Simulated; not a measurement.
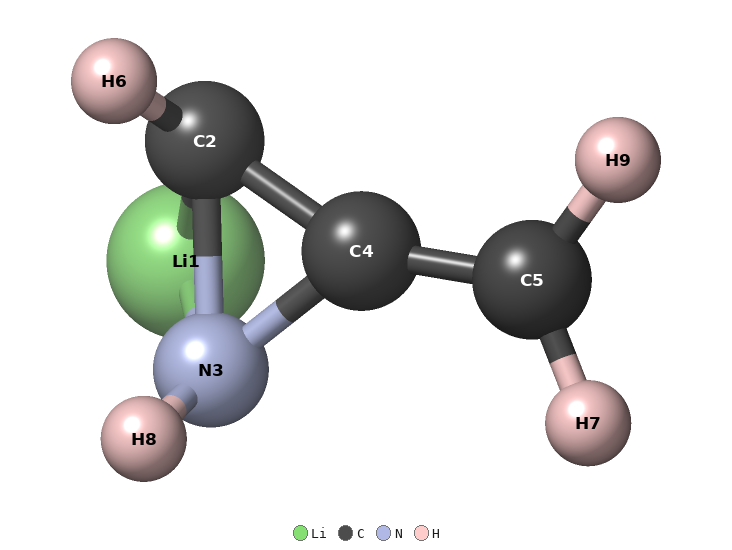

Atoms carry their numbers in the input. Computed geometry: PBE0-D4/def2-TZVP optimisation. No frequency run is at hand to confirm it as a minimum.

What are the angles Li1–C2–C4, Li1–C2–H6, Li1–N3–C2, Li1–N3–C4, C2–Li1–N3, C2–N3–C4, C2–N3–H8, C2–C4–C5, N3–C2–C4, N3–C2–H6, C4–C5–H7, C4–C5–H9?

| angle | degrees |
| --- | --- |
| Li1–C2–C4 | 96.1 |
| Li1–C2–H6 | 140.6 |
| Li1–N3–C2 | 67.2 |
| Li1–N3–C4 | 98.6 |
| C2–Li1–N3 | 50.0 |
| C2–N3–C4 | 55.3 |
| C2–N3–H8 | 116.3 |
| C2–C4–C5 | 155.6 |
| N3–C2–C4 | 56.2 |
| N3–C2–H6 | 114.6 |
| C4–C5–H7 | 120.9 |
| C4–C5–H9 | 120.6 |

The PBE0-D4/def2-TZVP run behind this (9 atoms in its input) needed 25 s (wall time) on 2 threads of Arm Neoverse V2. The host was shared with other jobs. The program was a development build.
